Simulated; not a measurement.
**Molecular dynamics, with input and output: Si2H4F4 (part 1 of 3)**

Si2H4F4, computed with RKS B3LYP-D4/def2-SVP.

It belongs to a series of runs on one base structure; here: dynamics from the highest image of the converged band. Figures and captions count atoms from 1; the log counts them from 0 in places.

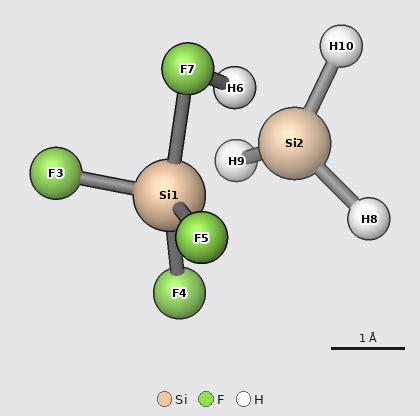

*The structure as given in the input (ball-and-stick view, seen at a tilt; atoms are numbered from 1 in the order of the input).*

Bond lengths as drawn: F–H 1.18 Å, F–Si 1.61 to 1.88 Å and H–Si 1.48 to 1.49 Å.

## Input file
```yaml
crystal:
  periodic: [false, false, false]
  atoms:
    - { symbol: Si, position_ang: [-0.774737, 0.887697, -0.082314] }
    - { symbol: Si, position_ang: [0.695903, -1.197266, 0.255941] }
    - { symbol: F, position_ang: [-1.660072, 1.081721, -1.407348] }
    - { symbol: F, position_ang: [-1.760372, -0.095039, 0.775721] }
    - { symbol: F, position_ang: [-0.696064, 2.142074, 0.916576] }
    - { symbol: H, position_ang: [0.868102, 0.446485, -0.563537] }
    - { symbol: F, position_ang: [0.732674, 1.530622, -1.000659] }
    - { symbol: H, position_ang: [0.691322, -1.241857, 1.737702] }
    - { symbol: H, position_ang: [-0.188212, -2.205107, -0.37678] }
    - { symbol: H, position_ang: [2.091258, -1.34933, -0.255202] }
basis:
  gaussian: { orbitals: def2-SVP }
hamiltonian:
  xc: b3lyp
  dispersion: d4
md:
  timestep: 0.5
  n_steps: 200
  ensemble: nve
  temperature: 300.0
  initial_velocities: maxwell_boltzmann
  seed: 4297
```

Run on 2 threads of Intel Xeon @ 2.90GHz (Ice Lake), 16 GiB of memory available, shared host.

Run as:
```bash
dft run input.yaml --threads 2 --pin off --max-ram 3072MiB --backend cpu --events-out ev --progress --plain --runs-dir out
```

## Log
```
Engine: dft, x86_64-unknown-linux-gnu
Functional definition: B3LYP
  parameter a0 = 0.2
  parameter ax = 0.72
  parameter ac = 0.81
  exchange = (1 - a0 - ax)*slater_x + ax*b88_x + a0*exact_x
  correlation = (1 - ac)*vwn_rpa_c + ac*lyp_c
1116 factors; integrals over basis functions are off by at most 4.1e-4 eV
mean field evaluation 1: about -26673.7086 eV, gradient 5.6e1 eV
mean field evaluation 2: about -26666.3444 eV, gradient 9.1e1 eV
mean field evaluation 4: about -26678.5782 eV, gradient 3.1e0 eV
mean field evaluation 8: about -26678.6029 eV, gradient 1.0e-1 eV
mean field -26678.60292193 eV, -980.4205739742 hartree, gradient 4.8e-5 eV, S^2 0.000000; 0 other end points of the search recorded, 0 dependent functions left out
the calculation of the forces begins
reference -26678.60316021 eV, -980.4205827310 hartree; 34, 34 occupied and 78, 78 virtual orbitals, 1116 factors
md step     0: t =     0.00 fs  T =   300.0 K  F+E_penalty+E_count = -26678.94783294 eV  E_kin = 0.310224 eV  conserved = -26678.63760895 eV  (25 SCF iters)
these checks for a lower state are left out or cut short: starts, cluster_reference, orbital_swaps, neighbouring_geometries, increment
1116 factors; integrals over basis functions are off by at most 4.1e-4 eV
mean field evaluation 16: about -26678.5922 eV, gradient 6.8e-1 eV
mean field -26678.60171060 eV, -980.4205294590 hartree, gradient 6.0e-5 eV, S^2 0.000000; 0 other end points of the search recorded, 0 dependent functions left out
the calculation of the forces begins
reference -26678.60194868 eV, -980.4205382082 hartree; 34, 34 occupied and 78, 78 virtual orbitals, 1116 factors
md step     1: t =     0.50 fs  T =   299.0 K  F+E_penalty+E_count = -26678.94678027 eV  E_kin = 0.309176 eV  conserved = -26678.63760468 eV  (26 SCF iters)
[... from here on the SCF iterations and repeated set-up lines of each step are left out, up to the last step ...]
md step     2: t =     1.00 fs  T =   296.1 K  F+E_penalty+E_count = -26678.94372801 eV  E_kin = 0.306145 eV  conserved = -26678.63758267 eV  (26 SCF iters)
md step     3: t =     1.50 fs  T =   291.6 K  F+E_penalty+E_count = -26678.93903414 eV  E_kin = 0.301487 eV  conserved = -26678.63754665 eV  (26 SCF iters)
md step     4: t =     2.00 fs  T =   286.0 K  F+E_penalty+E_count = -26678.93328254 eV  E_kin = 0.295781 eV  conserved = -26678.63750116 eV  (26 SCF iters)
md step     5: t =     2.50 fs  T =   280.2 K  F+E_penalty+E_count = -26678.92720434 eV  E_kin = 0.289751 eV  conserved = -26678.63745311 eV  (26 SCF iters)
md step     6: t =     3.00 fs  T =   274.8 K  F+E_penalty+E_count = -26678.92157139 eV  E_kin = 0.284162 eV  conserved = -26678.63740940 eV  (26 SCF iters)
md step     7: t =     3.50 fs  T =   270.5 K  F+E_penalty+E_count = -26678.91708706 eV  E_kin = 0.279711 eV  conserved = -26678.63737589 eV  (26 SCF iters)
md step     8: t =     4.00 fs  T =   267.8 K  F+E_penalty+E_count = -26678.91429488 eV  E_kin = 0.276939 eV  conserved = -26678.63735562 eV  (26 SCF iters)
md step     9: t =     4.50 fs  T =   267.1 K  F+E_penalty+E_count = -26678.91352682 eV  E_kin = 0.276178 eV  conserved = -26678.63734922 eV  (26 SCF iters)
md step    10: t =     5.00 fs  T =   268.4 K  F+E_penalty+E_count = -26678.91489774 eV  E_kin = 0.277544 eV  conserved = -26678.63735387 eV  (26 SCF iters)
md step    11: t =     5.50 fs  T =   271.7 K  F+E_penalty+E_count = -26678.91834738 eV  E_kin = 0.280982 eV  conserved = -26678.63736499 eV  (26 SCF iters)
md step    12: t =     6.00 fs  T =   276.9 K  F+E_penalty+E_count = -26678.92371379 eV  E_kin = 0.286337 eV  conserved = -26678.63737710 eV  (26 SCF iters)
md step    13: t =     6.50 fs  T =   283.8 K  F+E_penalty+E_count = -26678.93081930 eV  E_kin = 0.293434 eV  conserved = -26678.63738513 eV  (26 SCF iters)
md step    14: t =     7.00 fs  T =   292.2 K  F+E_penalty+E_count = -26678.93954856 eV  E_kin = 0.302163 eV  conserved = -26678.63738598 eV  (26 SCF iters)
md step    15: t =     7.50 fs  T =   302.2 K  F+E_penalty+E_count = -26678.94990024 eV  E_kin = 0.312522 eV  conserved = -26678.63737855 eV  (26 SCF iters)
md step    16: t =     8.00 fs  T =   313.9 K  F+E_penalty+E_count = -26678.96200457 eV  E_kin = 0.324640 eV  conserved = -26678.63736460 eV  (26 SCF iters)
md step    17: t =     8.50 fs  T =   327.6 K  F+E_penalty+E_count = -26678.97610158 eV  E_kin = 0.338754 eV  conserved = -26678.63734785 eV  (26 SCF iters)
md step    18: t =     9.00 fs  T =   343.4 K  F+E_penalty+E_count = -26678.99248625 eV  E_kin = 0.355153 eV  conserved = -26678.63733339 eV  (26 SCF iters)
md step    19: t =     9.50 fs  T =   361.8 K  F+E_penalty+E_count = -26679.01143071 eV  E_kin = 0.374103 eV  conserved = -26678.63732731 eV  (27 SCF iters, 3 dispersion substeps)
md step    20: t =    10.00 fs  T =   382.7 K  F+E_penalty+E_count = -26679.03309783 eV  E_kin = 0.395765 eV  conserved = -26678.63733301 eV  (25 SCF iters, 3 dispersion substeps)
md step    21: t =    10.50 fs  T =   406.3 K  F+E_penalty+E_count = -26679.05747742 eV  E_kin = 0.420125 eV  conserved = -26678.63735248 eV  (25 SCF iters, 3 dispersion substeps)
md step    22: t =    11.00 fs  T =   432.2 K  F+E_penalty+E_count = -26679.08436239 eV  E_kin = 0.446981 eV  conserved = -26678.63738183 eV  (24 SCF iters, 3 dispersion substeps)
md step    23: t =    11.50 fs  T =   460.3 K  F+E_penalty+E_count = -26679.11339892 eV  E_kin = 0.475986 eV  conserved = -26678.63741263 eV  (25 SCF iters, 3 dispersion substeps)
md step    24: t =    12.00 fs  T =   490.1 K  F+E_penalty+E_count = -26679.14420553 eV  E_kin = 0.506771 eV  conserved = -26678.63743407 eV  (25 SCF iters, 3 dispersion substeps)
md step    25: t =    12.50 fs  T =   521.3 K  F+E_penalty+E_count = -26679.17652187 eV  E_kin = 0.539083 eV  conserved = -26678.63743907 eV  (25 SCF iters, 3 dispersion substeps)
md step    26: t =    13.00 fs  T =   554.0 K  F+E_penalty+E_count = -26679.21029498 eV  E_kin = 0.572864 eV  conserved = -26678.63743121 eV  (25 SCF iters, 3 dispersion substeps)
md step    27: t =    13.50 fs  T =   588.1 K  F+E_penalty+E_count = -26679.24560656 eV  E_kin = 0.608177 eV  conserved = -26678.63742943 eV  (25 SCF iters, 3 dispersion substeps)
md step    28: t =    14.00 fs  T =   623.7 K  F+E_penalty+E_count = -26679.28241250 eV  E_kin = 0.644956 eV  conserved = -26678.63745637 eV  (25 SCF iters, 3 dispersion substeps)
md step    29: t =    14.50 fs  T =   660.2 K  F+E_penalty+E_count = -26679.32023799 eV  E_kin = 0.682714 eV  conserved = -26678.63752388 eV  (24 SCF iters, 3 dispersion substeps)
md step    30: t =    15.00 fs  T =   696.7 K  F+E_penalty+E_count = -26679.35805529 eV  E_kin = 0.720436 eV  conserved = -26678.63761881 eV  (25 SCF iters, 3 dispersion substeps)
md step    31: t =    15.50 fs  T =   731.9 K  F+E_penalty+E_count = -26679.39451327 eV  E_kin = 0.756804 eV  conserved = -26678.63770906 eV  (25 SCF iters, 3 dispersion substeps)
md step    32: t =    16.00 fs  T =   764.6 K  F+E_penalty+E_count = -26679.42843851 eV  E_kin = 0.790677 eV  conserved = -26678.63776114 eV  (25 SCF iters, 3 dispersion substeps)
md step    33: t =    16.50 fs  T =   794.5 K  F+E_penalty+E_count = -26679.45933618 eV  E_kin = 0.821580 eV  conserved = -26678.63775648 eV  (25 SCF iters, 3 dispersion substeps)
md step    34: t =    17.00 fs  T =   821.9 K  F+E_penalty+E_count = -26679.48762541 eV  E_kin = 0.849922 eV  conserved = -26678.63770323 eV  (25 SCF iters, 3 dispersion substeps)
md step    35: t =    17.50 fs  T =   848.0 K  F+E_penalty+E_count = -26679.51449236 eV  E_kin = 0.876865 eV  conserved = -26678.63762743 eV  (25 SCF iters, 3 dispersion substeps)
md step    36: t =    18.00 fs  T =   874.1 K  F+E_penalty+E_count = -26679.54146109 eV  E_kin = 0.903900 eV  conserved = -26678.63756116 eV  (25 SCF iters, 3 dispersion substeps)
md step    37: t =    18.50 fs  T =   901.6 K  F+E_penalty+E_count = -26679.56986263 eV  E_kin = 0.932331 eV  conserved = -26678.63753147 eV  (25 SCF iters, 3 dispersion substeps)
md step    38: t =    19.00 fs  T =   931.1 K  F+E_penalty+E_count = -26679.60037808 eV  E_kin = 0.962824 eV  conserved = -26678.63755408 eV  (25 SCF iters, 3 dispersion substeps)
md step    39: t =    19.50 fs  T =   962.3 K  F+E_penalty+E_count = -26679.63277003 eV  E_kin = 0.995141 eV  conserved = -26678.63762887 eV  (24 SCF iters, 3 dispersion substeps)
md step    40: t =    20.00 fs  T =   994.2 K  F+E_penalty+E_count = -26679.66586774 eV  E_kin = 1.028129 eV  conserved = -26678.63773917 eV  (25 SCF iters, 3 dispersion substeps)
md step    41: t =    20.50 fs  T =  1025.0 K  F+E_penalty+E_count = -26679.69782487 eV  E_kin = 1.059972 eV  conserved = -26678.63785321 eV  (25 SCF iters, 3 dispersion substeps)
md step    42: t =    21.00 fs  T =  1052.8 K  F+E_penalty+E_count = -26679.72661905 eV  E_kin = 1.088686 eV  conserved = -26678.63793273 eV  (24 SCF iters, 3 dispersion substeps)
md step    43: t =    21.50 fs  T =  1076.1 K  F+E_penalty+E_count = -26679.75067173 eV  E_kin = 1.112727 eV  conserved = -26678.63794466 eV  (25 SCF iters, 3 dispersion substeps)
md step    44: t =    22.00 fs  T =  1094.2 K  F+E_penalty+E_count = -26679.76937910 eV  E_kin = 1.131498 eV  conserved = -26678.63788141 eV  (24 SCF iters, 3 dispersion substeps)
md step    45: t =    22.50 fs  T =  1107.8 K  F+E_penalty+E_count = -26679.78327418 eV  E_kin = 1.145503 eV  conserved = -26678.63777158 eV  (25 SCF iters, 3 dispersion substeps)
md step    46: t =    23.00 fs  T =  1117.9 K  F+E_penalty+E_count = -26679.79365727 eV  E_kin = 1.155988 eV  conserved = -26678.63766966 eV  (25 SCF iters, 3 dispersion substeps)
md step    47: t =    23.50 fs  T =  1125.8 K  F+E_penalty+E_count = -26679.80184199 eV  E_kin = 1.164218 eV  conserved = -26678.63762432 eV  (25 SCF iters, 3 dispersion substeps)
md step    48: t =    24.00 fs  T =  1132.2 K  F+E_penalty+E_count = -26679.80847827 eV  E_kin = 1.170835 eV  conserved = -26678.63764283 eV  (25 SCF iters, 3 dispersion substeps)
md step    49: t =    24.50 fs  T =  1137.0 K  F+E_penalty+E_count = -26679.81342727 eV  E_kin = 1.175736 eV  conserved = -26678.63769141 eV  (25 SCF iters, 3 dispersion substeps)
md step    50: t =    25.00 fs  T =  1139.7 K  F+E_penalty+E_count = -26679.81623870 eV  E_kin = 1.178519 eV  conserved = -26678.63771976 eV  (25 SCF iters, 3 dispersion substeps)
md step    51: t =    25.50 fs  T =  1140.3 K  F+E_penalty+E_count = -26679.81684813 eV  E_kin = 1.179152 eV  conserved = -26678.63769610 eV  (24 SCF iters, 3 dispersion substeps)
md step    52: t =    26.00 fs  T =  1139.5 K  F+E_penalty+E_count = -26679.81598881 eV  E_kin = 1.178364 eV  conserved = -26678.63762501 eV  (25 SCF iters, 3 dispersion substeps)
md step    53: t =    26.50 fs  T =  1138.7 K  F+E_penalty+E_count = -26679.81508169 eV  E_kin = 1.177545 eV  conserved = -26678.63753716 eV  (24 SCF iters, 3 dispersion substeps)
md step    54: t =    27.00 fs  T =  1139.4 K  F+E_penalty+E_count = -26679.81572803 eV  E_kin = 1.178257 eV  conserved = -26678.63747103 eV  (25 SCF iters, 3 dispersion substeps)
md step    55: t =    27.50 fs  T =  1142.7 K  F+E_penalty+E_count = -26679.81908795 eV  E_kin = 1.181632 eV  conserved = -26678.63745568 eV  (25 SCF iters, 3 dispersion substeps)
md step    56: t =    28.00 fs  T =  1148.8 K  F+E_penalty+E_count = -26679.82541322 eV  E_kin = 1.187913 eV  conserved = -26678.63750027 eV  (25 SCF iters, 3 dispersion substeps)
md step    57: t =    28.50 fs  T =  1156.9 K  F+E_penalty+E_count = -26679.83390264 eV  E_kin = 1.196312 eV  conserved = -26678.63759047 eV  (25 SCF iters, 3 dispersion substeps)
md step    58: t =    29.00 fs  T =  1165.5 K  F+E_penalty+E_count = -26679.84294280 eV  E_kin = 1.205253 eV  conserved = -26678.63768952 eV  (25 SCF iters, 3 dispersion substeps)
md step    59: t =    29.50 fs  T =  1173.0 K  F+E_penalty+E_count = -26679.85069869 eV  E_kin = 1.212948 eV  conserved = -26678.63775084 eV  (25 SCF iters, 3 dispersion substeps)
md step    60: t =    30.00 fs  T =  1178.0 K  F+E_penalty+E_count = -26679.85587477 eV  E_kin = 1.218139 eV  conserved = -26678.63773621 eV  (24 SCF iters, 3 dispersion substeps)
md step    61: t =    30.50 fs  T =  1180.5 K  F+E_penalty+E_count = -26679.85833292 eV  E_kin = 1.220692 eV  conserved = -26678.63764049 eV  (25 SCF iters, 3 dispersion substeps)
md step    62: t =    31.00 fs  T =  1181.4 K  F+E_penalty+E_count = -26679.85919338 eV  E_kin = 1.221688 eV  conserved = -26678.63750588 eV  (26 SCF iters, 3 dispersion substeps)
md step    63: t =    31.50 fs  T =  1182.5 K  F+E_penalty+E_count = -26679.86023831 eV  E_kin = 1.222836 eV  conserved = -26678.63740234 eV  (24 SCF iters, 3 dispersion substeps)
md step    64: t =    32.00 fs  T =  1185.1 K  F+E_penalty+E_count = -26679.86290275 eV  E_kin = 1.225520 eV  conserved = -26678.63738246 eV  (25 SCF iters, 3 dispersion substeps)
md step    65: t =    32.50 fs  T =  1189.5 K  F+E_penalty+E_count = -26679.86751437 eV  E_kin = 1.230072 eV  conserved = -26678.63744286 eV  (25 SCF iters, 3 dispersion substeps)
md step    66: t =    33.00 fs  T =  1195.1 K  F+E_penalty+E_count = -26679.87332783 eV  E_kin = 1.235797 eV  conserved = -26678.63753077 eV  (25 SCF iters, 3 dispersion substeps)
md step    67: t =    33.50 fs  T =  1200.8 K  F+E_penalty+E_count = -26679.87927490 eV  E_kin = 1.241690 eV  conserved = -26678.63758495 eV  (25 SCF iters, 3 dispersion substeps)
md step    68: t =    34.00 fs  T =  1206.1 K  F+E_penalty+E_count = -26679.88482965 eV  E_kin = 1.247251 eV  conserved = -26678.63757835 eV  (25 SCF iters, 3 dispersion substeps)
md step    69: t =    34.50 fs  T =  1211.6 K  F+E_penalty+E_count = -26679.89039438 eV  E_kin = 1.252870 eV  conserved = -26678.63752428 eV  (25 SCF iters, 3 dispersion substeps)
md step    70: t =    35.00 fs  T =  1218.1 K  F+E_penalty+E_count = -26679.89706824 eV  E_kin = 1.259608 eV  conserved = -26678.63745984 eV  (25 SCF iters, 3 dispersion substeps)
md step    71: t =    35.50 fs  T =  1226.8 K  F+E_penalty+E_count = -26679.90604297 eV  E_kin = 1.268617 eV  conserved = -26678.63742555 eV  (25 SCF iters, 3 dispersion substeps)
md step    72: t =    36.00 fs  T =  1238.3 K  F+E_penalty+E_count = -26679.91797075 eV  E_kin = 1.280528 eV  conserved = -26678.63744263 eV  (29 SCF iters, 3 dispersion substeps)
md step    73: t =    36.50 fs  T =  1252.4 K  F+E_penalty+E_count = -26679.93259137 eV  E_kin = 1.295078 eV  conserved = -26678.63751296 eV  (29 SCF iters, 3 dispersion substeps)
md step    74: t =    37.00 fs  T =  1267.9 K  F+E_penalty+E_count = -26679.94871823 eV  E_kin = 1.311105 eV  conserved = -26678.63761347 eV  (29 SCF iters, 3 dispersion substeps)
md step    75: t =    37.50 fs  T =  1283.2 K  F+E_penalty+E_count = -26679.96461302 eV  E_kin = 1.326910 eV  conserved = -26678.63770283 eV  (29 SCF iters, 3 dispersion substeps)
md step    76: t =    38.00 fs  T =  1296.7 K  F+E_penalty+E_count = -26679.97864686 eV  E_kin = 1.340910 eV  conserved = -26678.63773693 eV  (29 SCF iters, 3 dispersion substeps)
md step    77: t =    38.50 fs  T =  1307.8 K  F+E_penalty+E_count = -26679.99001226 eV  E_kin = 1.352323 eV  conserved = -26678.63768964 eV  (29 SCF iters, 3 dispersion substeps)
md step    78: t =    39.00 fs  T =  1316.7 K  F+E_penalty+E_count = -26679.99913594 eV  E_kin = 1.361557 eV  conserved = -26678.63757856 eV  (29 SCF iters, 3 dispersion substeps)
md step    79: t =    39.50 fs  T =  1324.8 K  F+E_penalty+E_count = -26680.00744988 eV  E_kin = 1.369987 eV  conserved = -26678.63746252 eV  (29 SCF iters, 3 dispersion substeps)
md step    80: t =    40.00 fs  T =  1333.7 K  F+E_penalty+E_count = -26680.01653025 eV  E_kin = 1.379118 eV  conserved = -26678.63741230 eV  (29 SCF iters, 3 dispersion substeps)
md step    81: t =    40.50 fs  T =  1343.8 K  F+E_penalty+E_count = -26680.02708306 eV  E_kin = 1.389625 eV  conserved = -26678.63745823 eV  (29 SCF iters, 3 dispersion substeps)
md step    82: t =    41.00 fs  T =  1354.8 K  F+E_penalty+E_count = -26680.03850398 eV  E_kin = 1.400935 eV  conserved = -26678.63756850 eV  (27 SCF iters, 3 dispersion substeps)
md step    83: t =    41.50 fs  T =  1365.1 K  F+E_penalty+E_count = -26680.04933629 eV  E_kin = 1.411662 eV  conserved = -26678.63767430 eV  (28 SCF iters, 3 dispersion substeps)
md step    84: t =    42.00 fs  T =  1373.7 K  F+E_penalty+E_count = -26680.05825895 eV  E_kin = 1.420539 eV  conserved = -26678.63772020 eV  (29 SCF iters, 3 dispersion substeps)
md step    85: t =    42.50 fs  T =  1380.2 K  F+E_penalty+E_count = -26680.06489576 eV  E_kin = 1.427192 eV  conserved = -26678.63770390 eV  (26 SCF iters, 3 dispersion substeps)
md step    86: t =    43.00 fs  T =  1385.1 K  F+E_penalty+E_count = -26680.06993123 eV  E_kin = 1.432298 eV  conserved = -26678.63763292 eV  (25 SCF iters, 3 dispersion substeps)
md step    87: t =    43.50 fs  T =  1389.8 K  F+E_penalty+E_count = -26680.07472454 eV  E_kin = 1.437163 eV  conserved = -26678.63756111 eV  (25 SCF iters, 3 dispersion substeps)
md step    88: t =    44.00 fs  T =  1395.5 K  F+E_penalty+E_count = -26680.08056897 eV  E_kin = 1.443042 eV  conserved = -26678.63752676 eV  (25 SCF iters, 3 dispersion substeps)
md step    89: t =    44.50 fs  T =  1402.7 K  F+E_penalty+E_count = -26680.08809603 eV  E_kin = 1.450551 eV  conserved = -26678.63754534 eV  (28 SCF iters, 3 dispersion substeps)
md step    90: t =    45.00 fs  T =  1411.3 K  F+E_penalty+E_count = -26680.09699767 eV  E_kin = 1.459387 eV  conserved = -26678.63761041 eV  (25 SCF iters, 3 dispersion substeps)
md step    91: t =    45.50 fs  T =  1420.0 K  F+E_penalty+E_count = -26680.10613720 eV  E_kin = 1.468445 eV  conserved = -26678.63769261 eV  (25 SCF iters, 3 dispersion substeps)
md step    92: t =    46.00 fs  T =  1427.6 K  F+E_penalty+E_count = -26680.11402088 eV  E_kin = 1.476278 eV  conserved = -26678.63774328 eV  (25 SCF iters, 3 dispersion substeps)
md step    93: t =    46.50 fs  T =  1432.9 K  F+E_penalty+E_count = -26680.11950846 eV  E_kin = 1.481774 eV  conserved = -26678.63773463 eV  (25 SCF iters, 3 dispersion substeps)
md step    94: t =    47.00 fs  T =  1435.8 K  F+E_penalty+E_count = -26680.12239331 eV  E_kin = 1.484741 eV  conserved = -26678.63765279 eV  (25 SCF iters, 3 dispersion substeps)
md step    95: t =    47.50 fs  T =  1437.1 K  F+E_penalty+E_count = -26680.12359021 eV  E_kin = 1.486057 eV  conserved = -26678.63753354 eV  (25 SCF iters, 3 dispersion substeps)
md step    96: t =    48.00 fs  T =  1438.2 K  F+E_penalty+E_count = -26680.12462861 eV  E_kin = 1.487183 eV  conserved = -26678.63744531 eV  (24 SCF iters, 3 dispersion substeps)
md step    97: t =    48.50 fs  T =  1440.1 K  F+E_penalty+E_count = -26680.12667478 eV  E_kin = 1.489228 eV  conserved = -26678.63744672 eV  (25 SCF iters, 3 dispersion substeps)
md step    98: t =    49.00 fs  T =  1443.0 K  F+E_penalty+E_count = -26680.12970467 eV  E_kin = 1.492163 eV  conserved = -26678.63754216 eV  (25 SCF iters, 3 dispersion substeps)
md step    99: t =    49.50 fs  T =  1445.5 K  F+E_penalty+E_count = -26680.13244978 eV  E_kin = 1.494773 eV  conserved = -26678.63767719 eV  (24 SCF iters, 3 dispersion substeps)
md step   100: t =    50.00 fs  T =  1446.1 K  F+E_penalty+E_count = -26680.13317013 eV  E_kin = 1.495390 eV  conserved = -26678.63778023 eV  (24 SCF iters, 3 dispersion substeps)
md step   101: t =    50.50 fs  T =  1443.7 K  F+E_penalty+E_count = -26680.13067973 eV  E_kin = 1.492871 eV  conserved = -26678.63780832 eV  (25 SCF iters, 3 dispersion substeps)
md step   102: t =    51.00 fs  T =  1438.2 K  F+E_penalty+E_count = -26680.12495560 eV  E_kin = 1.487193 eV  conserved = -26678.63776309 eV  (28 SCF iters, 3 dispersion substeps)
md step   103: t =    51.50 fs  T =  1430.6 K  F+E_penalty+E_count = -26680.11706707 eV  E_kin = 1.479387 eV  conserved = -26678.63768035 eV  (28 SCF iters, 3 dispersion substeps)
```

Cost: the B3LYP-D4/def2-SVP dynamics run behind this (10 atoms in its input) needed 7.2 min of wall time on 2 threads of Intel Xeon Platinum 8375C (Ice Lake). The machine was shared, and the program was a development build.
